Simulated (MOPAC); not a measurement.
# PM6-D3 run of C3H4SSi (SMILES C#C[SiH]1CS1)

Aim: the vertical ionisation energy of C3H4SSi at PM6-D3, from 2 runs. 

The results are computed with MOPAC 23.2.5.

1 further run of the same task is left out (set aside as unsound or not needed).

**1. The molecule**

The species is C3H4SSi (9 atoms), meant as a singlet with charge 0. SMILES: `C#C[SiH]1CS1`. The shape was relaxed beforehand at PM6-D3.

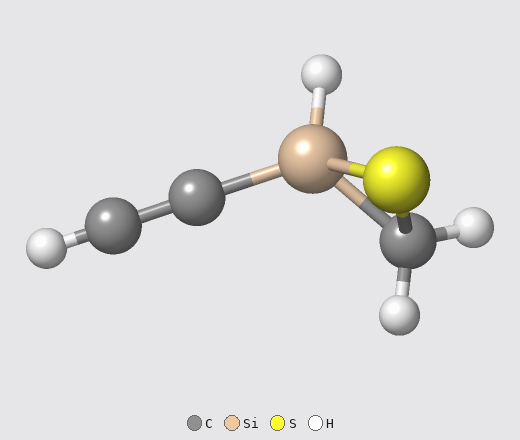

Viewed from a chosen angle; carbon grey, silicon light orange, sulfur yellow, hydrogen white.

**2. Vibrational wavenumbers at PM6-D3**

The input, calc.mop:

```
PM6-D3 FORCE THERMO(200,600,200) AUX(PRECISION=6) T=10M THREADS=1
job C3H4SSi

C     -0.949646 +1    -2.118624 +1     1.365421 +1
C     -0.736899 +1    -0.977750 +1     0.799857 +1
Si    -0.420317 +1     0.602623 +1     0.035352 +1
C      0.997985 +1     0.829617 +1    -1.115432 +1
S      1.257685 +1     1.758985 +1     0.536673 +1
H     -1.122621 +1    -3.027987 +1     1.815695 +1
H     -1.677976 +1     1.266771 +1    -0.270571 +1
H      1.759470 +1     0.065500 +1    -1.305184 +1
H      0.964858 +1     1.493266 +1    -1.987336 +1
```

On the command line:

```sh
mopac calc.mop
```

calc.out:

```text
MOPAC v23.2.5
PM6-D3 CALCULATION RESULTS

 *  PM6-D3     - CORRECT DISPERSION USING D3 METHOD
 *  FORCE      - FORCE CALCULATION SPECIFIED
 *  THREADS=1  - MULTI-THREADING NOT USED
 *  AUX        - OUTPUT AUXILIARY INFORMATION
 *  THERMO     - THERMODYNAMIC QUANTITIES TO BE CALCULATED
PM6-D3 FORCE THERMO(200,600,200) AUX(PRECISION=6) T=10M THREADS=1
 job C3H4SSi

   ATOM   CHEMICAL          X               Y               Z
  NUMBER   SYMBOL      (ANGSTROMS)     (ANGSTROMS)     (ANGSTROMS)

     1       C         -0.94964600  *  -2.11862400  *   1.36542100  *
     2       C         -0.73689900  *  -0.97775000  *   0.79985700  *
     3      Si         -0.42031700  *   0.60262300  *   0.03535200  *
[... 5 lines of this table left out ...]
     9       H          0.96485800  *   1.49326600  *  -1.98733600  *

          CARTESIAN COORDINATES

    NO.       ATOM           X           Y           Z

     1         C         -0.9496     -2.1186      1.3654
     2         C         -0.7369     -0.9778      0.7999
     3        Si         -0.4203      0.6026      0.0354
[... 5 lines of this table left out ...]
     9         H          0.9649      1.4933     -1.9873

           Empirical Formula: C3 H4 Si S  =     9 atoms

      MOLECULAR POINT GROUP   :   C1

      RHF CALCULATION, NO. OF DOUBLY OCCUPIED LEVELS = 13

          HEAT OF FORMATION =      55.221344 KCALS/MOLE

          CARTESIAN COORDINATE DERIVATIVES

   NUMBER  ATOM         X            Y            Z

     1       C     -0.004875    -0.004613    -0.002395
     2       C      0.002123    -0.002589     0.004199
     3      Si      0.002291     0.000331     0.000108
[... 5 lines of this table left out ...]
     9       H      0.001915     0.000865    -0.004649

 DIPOLE           X         Y         Z       TOTAL
 POINT-CHG.    -1.594    -3.266    -0.368     3.653
 HYBRID        -0.533     1.087     0.495     1.308
 SUM           -2.127    -2.179     0.127     3.048

          GRADIENT NORM =   0.01920

          MOLECULAR WEIGHT =  100.21

          ROTATIONAL CONSTANTS IN CM(-1)

          A =    0.26442604   B =    0.06066061   C =    0.05680240

           PRINCIPAL MOMENTS OF INERTIA IN UNITS OF 10**(-40)*GRAM-CM**2

          A =      105.8623   B =      461.4651   C =      492.8093

          ORIENTATION OF MOLECULE IN FORCE CALCULATION

    NO.       ATOM         X         Y         Z

     1          C      -2.9377   -0.6512   -0.2563
     2          C      -1.6467   -0.6512   -0.2563
     3         Si       0.1369   -0.6226   -0.2563
[... 5 lines of this table left out ...]
     9          H       2.0384   -0.5901    1.5289

    FIRST DERIVATIVES WILL BE USED IN THE CALCULATION OF SECOND DERIVATIVES

          ESTIMATED TIME TO COMPLETE CALCULATION =        0.84 SECONDS

    FOR POINT-GROUP C1   THERE ARE   1 UNIQUE SYMMETRY FUNCTIONS.

 STEP:   1 TIME =     0.00 SECS, INTEGRAL =      0.00 TIME LEFT:    599.98
 STEP:   2 TIME =     0.01 SECS, INTEGRAL =      0.01 TIME LEFT:    599.98
 STEP:   3 TIME =     0.01 SECS, INTEGRAL =      0.02 TIME LEFT:    599.97
 STEP:   4 TIME =     0.00 SECS, INTEGRAL =      0.02 TIME LEFT:    599.97
 STEP:   5 TIME =     0.01 SECS, INTEGRAL =      0.02 TIME LEFT:    599.96
 STEP:   6 TIME =     0.01 SECS, INTEGRAL =      0.03 TIME LEFT:    599.95
 STEP:   7 TIME =     0.01 SECS, INTEGRAL =      0.04 TIME LEFT:    599.95
 STEP:   8 TIME =     0.00 SECS, INTEGRAL =      0.04 TIME LEFT:    599.95
 STEP:   9 TIME =     0.01 SECS, INTEGRAL =      0.05 TIME LEFT:    599.94
 STEP:  10 TIME =     0.01 SECS, INTEGRAL =      0.05 TIME LEFT:    599.93
 STEP:  11 TIME =     0.01 SECS, INTEGRAL =      0.06 TIME LEFT:    599.92
 STEP:  12 TIME =     0.00 SECS, INTEGRAL =      0.06 TIME LEFT:    599.92
 STEP:  13 TIME =     0.01 SECS, INTEGRAL =      0.07 TIME LEFT:    599.91
 STEP:  14 TIME =     0.01 SECS, INTEGRAL =      0.08 TIME LEFT:    599.91
 STEP:  15 TIME =     0.01 SECS, INTEGRAL =      0.09 TIME LEFT:    599.90
 STEP:  16 TIME =     0.00 SECS, INTEGRAL =      0.09 TIME LEFT:    599.90
 STEP:  17 TIME =     0.01 SECS, INTEGRAL =      0.09 TIME LEFT:    599.89
 STEP:  18 TIME =     0.01 SECS, INTEGRAL =      0.10 TIME LEFT:    599.88
 STEP:  19 TIME =     0.00 SECS, INTEGRAL =      0.10 TIME LEFT:    599.88
 STEP:  20 TIME =     0.01 SECS, INTEGRAL =      0.11 TIME LEFT:    599.88
 STEP:  21 TIME =     0.01 SECS, INTEGRAL =      0.12 TIME LEFT:    599.87
 STEP:  22 TIME =     0.00 SECS, INTEGRAL =      0.12 TIME LEFT:    599.87
 STEP:  23 TIME =     0.01 SECS, INTEGRAL =      0.12 TIME LEFT:    599.86
 STEP:  24 TIME =     0.01 SECS, INTEGRAL =      0.13 TIME LEFT:    599.85
 STEP:  25 TIME =     0.00 SECS, INTEGRAL =      0.13 TIME LEFT:    599.85
 STEP:  26 TIME =     0.01 SECS, INTEGRAL =      0.14 TIME LEFT:    599.84
 STEP:  27 TIME =     0.01 SECS, INTEGRAL =      0.15 TIME LEFT:    599.84

(To convert to Hartree/Bohr^2, multiply by (10^(-21) x N x a0^2)/(4.184 x 627.51) =  0.0642)

           FORCE MATRIX IN MILLIDYNES/ANGSTROM

                  C  1       C  2      Si  3       C  4       S  5       H  6
 ------------------------------------------------------------------------------
     C    1  19.327903
     C    2  14.827908  19.006113
    Si    3   0.457633   3.804089   9.462205
     C    4   0.031112   0.162147   3.086660   8.829111
[... 4 lines of this table left out ...]
     H    9   0.003587   0.024626   0.395000   3.534929   0.426176   0.003035

                  H  7       H  8       H  9
 ------------------------------------------
     H    7   2.668404
     H    8   0.020182   4.157783
     H    9   0.024841   0.444726   4.147363

          HEAT OF FORMATION =      55.221344 KCALS/MOLE
[... 35 lines left out ...]
           MASS-WEIGHTED COORDINATE ANALYSIS (NORMAL COORDINATES)
[... 35 lines left out ...]
 TRANSITION DIPOLE   0.2182         C 2 -- Si3         +14.6% (269.3%)      4.4%
[... 7 lines left out ...]
 TRANSITION DIPOLE   0.0872         C 4 -- S 5         +17.1% (336.4%)      0.4%
[... 7 lines left out ...]
 TRANSITION DIPOLE   0.6066         C 2 -- Si3         +26.8% ( 98.6%)      0.0%
[... 7 lines left out ...]
 TRANSITION DIPOLE   0.6698         C 1 -- C 2         +23.9% (107.6%)      0.0%
[... 7 lines left out ...]
 TRANSITION DIPOLE   1.7698         C 2 -- Si3         +18.1% ( 96.2%)      2.1%
[... 7 lines left out ...]
 TRANSITION DIPOLE   0.2633         C 4 -- H 8         +18.0% ( 66.9%)      0.0%
[... 7 lines left out ...]
 TRANSITION DIPOLE   0.9607         C 4 -- H 9         +17.3% ( 62.4%)      4.5%
[... 7 lines left out ...]
 TRANSITION DIPOLE   0.9304         C 4 -- H 9         +21.6% ( 67.5%)     16.7%
[... 7 lines left out ...]
 TRANSITION DIPOLE   1.1799         C 1 -- H 6         +25.0% ( 99.1%)     97.7%
[... 5 lines left out ...]
 VIBRATION         10   10A          ATOM PAIR     ENERGY CONTRIBUTION    RADIAL
 FREQUENCY           786.96         Si3 -- H 7         +33.6% ( 78.6%)      2.0%
 TRANSITION DIPOLE   1.1633         Si3 -- C 4         +15.8% ( 53.8%)     38.3%
 TRAVEL (Ang.)       0.3165         C 4 -- S 5         +14.9% ( 52.3%)     75.7%
 REDUCED MASS        0.8554         C 4 -- H 9         +13.1% ( 49.0%)      5.0%
 EFFECTIVE MASS      5.6219         C 4 -- H 8         +11.8% ( 46.6%)     53.2%
 FORCE CONSTANT      0.3121

 VIBRATION         11   11A          ATOM PAIR     ENERGY CONTRIBUTION    RADIAL
 FREQUENCY           809.85         C 1 -- H 6         +89.1% ( 96.4%)      0.0%
 TRANSITION DIPOLE   0.5595         C 1 -- C 2          +4.7% ( 22.2%)      0.0%
 TRAVEL (Ang.)       0.2892         Si3 -- H 7          +1.9% ( 14.0%)      0.0%
 REDUCED MASS        0.9954         Si3 -- C 4          +1.1% ( 10.9%)     72.0%
 EFFECTIVE MASS      2.4258
 FORCE CONSTANT      0.3846

 VIBRATION         12   12A          ATOM PAIR     ENERGY CONTRIBUTION    RADIAL
 FREQUENCY           819.41         C 1 -- H 6         +94.0% ( 97.6%)      0.0%
 TRANSITION DIPOLE   0.5106         C 1 -- C 2          +5.3% ( 23.1%)      0.0%
 TRAVEL (Ang.)       0.2794         C 2 -- Si3          +0.3% (  5.5%)      5.3%
 REDUCED MASS        1.0539         Si3 -- H 7          +0.2% (  4.9%)      0.3%
 EFFECTIVE MASS      2.3961
 FORCE CONSTANT      0.4169

 VIBRATION         13   13A          ATOM PAIR     ENERGY CONTRIBUTION    RADIAL
 FREQUENCY           851.09         C 4 -- H 9         +44.0% ( 82.7%)      6.5%
 TRANSITION DIPOLE   0.2192         C 4 -- H 8         +43.7% ( 82.4%)      6.4%
 TRAVEL (Ang.)       0.3937         C 4 -- S 5          +6.2% ( 31.0%)      0.0%
 REDUCED MASS        0.5112         Si3 -- C 4          +6.1% ( 30.7%)      0.0%
 EFFECTIVE MASS      2.2017
 FORCE CONSTANT      0.2182

 VIBRATION         14   14A          ATOM PAIR     ENERGY CONTRIBUTION    RADIAL
 FREQUENCY           916.76         Si3 -- C 4         +26.3% ( 82.7%)     92.2%
 TRANSITION DIPOLE   2.0621         C 4 -- S 5         +12.9% ( 57.8%)     90.5%
 TRAVEL (Ang.)       0.1182         C 2 -- Si3         +12.2% ( 56.2%)     70.7%
 REDUCED MASS        5.2655         Si3 -- H 7         +11.5% ( 54.5%)      1.4%
 EFFECTIVE MASS     15.9466         C 4 -- H 9         +11.3% ( 54.2%)     22.6%
 FORCE CONSTANT      2.6074         C 4 -- H 8         +10.9% ( 53.1%)     17.0%

 VIBRATION         15   15A          ATOM PAIR     ENERGY CONTRIBUTION    RADIAL
 FREQUENCY          1052.86         C 4 -- H 8         +35.5% ( 69.1%)      2.4%
 TRANSITION DIPOLE   1.1448         C 4 -- H 9         +34.9% ( 68.6%)      2.5%
 TRAVEL (Ang.)       0.2495         Si3 -- C 4         +14.3% ( 43.9%)     78.2%
 REDUCED MASS        1.0286         C 4 -- S 5         +11.0% ( 38.4%)      2.0%
 EFFECTIVE MASS      4.3815
 FORCE CONSTANT      0.6718

 VIBRATION         16   16A          ATOM PAIR     ENERGY CONTRIBUTION    RADIAL
 FREQUENCY          1243.16         C 4 -- H 8         +44.1% ( 61.0%)      2.2%
 TRANSITION DIPOLE   0.6263         C 4 -- H 9         +43.2% ( 60.4%)      2.3%
 TRAVEL (Ang.)       0.3262         Si3 -- C 4          +6.5% ( 23.5%)     83.1%
 REDUCED MASS        0.5097         C 4 -- S 5          +6.1% ( 22.8%)     52.5%
 EFFECTIVE MASS      1.7785
 FORCE CONSTANT      0.4641

 VIBRATION         17   17A          ATOM PAIR     ENERGY CONTRIBUTION    RADIAL
 FREQUENCY          2089.52         C 1 -- C 2         +62.5% ( 97.9%)    100.0%
 TRANSITION DIPOLE   2.9886         C 2 -- Si3         +23.0% ( 59.4%)    100.0%
 TRAVEL (Ang.)       0.0797         C 1 -- H 6         +14.3% ( 46.9%)    100.0%
 REDUCED MASS        5.0855
 EFFECTIVE MASS     11.2956
 FORCE CONSTANT     13.0822

 VIBRATION         18   18A          ATOM PAIR     ENERGY CONTRIBUTION    RADIAL
 FREQUENCY          2145.65         Si3 -- H 7         +99.2% (100.0%)    100.0%
 TRANSITION DIPOLE   0.1155         C 2 -- Si3          +0.3% (  5.2%)     15.9%
 TRAVEL (Ang.)       0.1798         Si3 -- C 4          +0.3% (  5.0%)     26.3%
 REDUCED MASS        0.9721         Si3 -- S 5          +0.2% (  4.9%)     25.7%
 EFFECTIVE MASS      1.3660
 FORCE CONSTANT      2.6369

 VIBRATION         19   19A          ATOM PAIR     ENERGY CONTRIBUTION    RADIAL
 FREQUENCY          2677.36         C 4 -- H 9         +51.7% ( 74.2%)     98.0%
 TRANSITION DIPOLE   0.7521         C 4 -- H 8         +46.7% ( 70.5%)     97.6%
 TRAVEL (Ang.)       0.2224         C 4 -- S 5          +0.8% (  9.3%)      0.0%
 REDUCED MASS        0.5090         Si3 -- C 4          +0.8% (  9.3%)      0.0%
 EFFECTIVE MASS      1.4765
 FORCE CONSTANT      2.1497

 VIBRATION         20   20A          ATOM PAIR     ENERGY CONTRIBUTION    RADIAL
 FREQUENCY          2741.77         C 4 -- H 8         +52.2% ( 71.2%)     96.9%
 TRANSITION DIPOLE   0.9215         C 4 -- H 9         +46.7% ( 67.4%)     96.1%
 TRAVEL (Ang.)       0.2252         C 4 -- S 5          +0.5% (  7.3%)     44.2%
 REDUCED MASS        0.4847         Si3 -- C 4          +0.5% (  7.2%)     86.5%
 EFFECTIVE MASS      1.2497
 FORCE CONSTANT      2.1469

 VIBRATION         21   21A          ATOM PAIR     ENERGY CONTRIBUTION    RADIAL
 FREQUENCY          2843.69         C 1 -- H 6         +92.4% ( 98.8%)    100.0%
 TRANSITION DIPOLE   1.1124         C 1 -- C 2          +7.1% ( 27.5%)    100.0%
 TRAVEL (Ang.)       0.1571         C 2 -- Si3          +0.5% (  6.9%)    100.0%
 REDUCED MASS        0.9608
 EFFECTIVE MASS      2.2334
 FORCE CONSTANT      4.5778

      SYMMETRY NUMBER FOR POINT-GROUP C1  =  1

          SYSTEM IS A GROUND STATE

 job C3H4SSi

          MOLECULE IS NOT LINEAR

          THERE ARE 21 GENUINE VIBRATIONS IN THIS SYSTEM
          THIS THERMODYNAMICS CALCULATION IS LIMITED TO
          MOLECULES WHICH HAVE NO INTERNAL ROTATIONS

                    CALCULATED THERMODYNAMIC PROPERTIES
                                          *
   TEMP. (K)   PARTITION FUNCTION   H.O.F.    ENTHALPY  HEAT CAPACITY ENTROPY
                                   KCAL/MOL   CAL/MOLE    CAL/K/MOL  CAL/K/MOL

 298.00  VIB.     0.1613D+02                  2222.7048    16.0603    12.9843
         ROT.     0.1750D+06                   888.2803     2.9808    26.9718
         INT.     0.2823D+07                  3110.9851    19.0412    39.9561
[... 19 lines of this table left out ...]
         TOT.                       64.284   13654.5538    34.5180   100.2542

   *: NOTE: HEATS OF FORMATION ARE RELATIVE TO THE
            ELEMENTS IN THEIR STANDARD STATE AT 298K
              (=  Standard Enthalpy of Formation).

            Hvib:  Zero-point energy is not included.
                   frequencies of less than zero cm-1 are not included.
            Hrot = (3/2)RT
            Htra = (3/2)RT + pV = (5/2)RT

            Heat capacity is Cp, not Cv

           FORCE CONSTANT IN CARTESIAN COORDINATES (Millidynes/A)

    ATOM   CHEMICAL       X               Y               Z
   NUMBER   SYMBOL  FORCE CONSTANT  FORCE CONSTANT  FORCE CONSTANT

      1       C       19.282155        0.941180        0.942707
      2       C       18.980890        0.692373        0.655796
      3      Si        6.815583        4.164627        4.029718
[... 5 lines of this table left out ...]
      9       H        3.207289        1.044166        0.821370

 *                    *
 * JOB ENDED NORMALLY *
 *                    *

 TOTAL JOB TIME:             0.16 SECONDS

 == MOPAC DONE ==
```

Wall time 0.18 s (1 thread of Intel Xeon 6975P-C (Granite Rapids), shared host).

(Continued in part 2 of 2.)
